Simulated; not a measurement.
# NaCl: crystal structure

NaCl (space group F4̄3m, No. 216); a = 6.254 Å. This is the relaxed structure, by PBE.

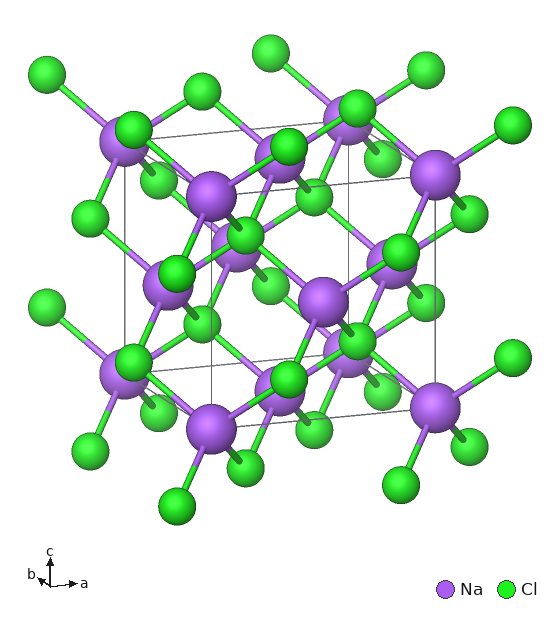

Thin lines mark the conventional cell. Atoms beyond the cell are drawn where they complete the neighbours of those inside.

**How many Cl atoms surround each Na, and how are they arranged?** Four Cl, at the corners of a regular tetrahedron, 2.71 Å away.

**And seen from Cl: to which atoms is it bound?** To four Na.

**Which formula do these two numbers give?** Each Na has 4 bonds to Cl and each Cl has 4 to Na, so there is 4/4 = 1 Cl for each Na: NaCl.

The structure was constructed for the calculation and doesn't come from an experiment.

The run (cell relaxation, PBE, NaCl, 2 atoms, k-mesh 8×8×8, cutoff 420 eV) took 2.6 s on 4 threads of Intel Xeon Platinum 8488C (Sapphire Rapids), shared host.
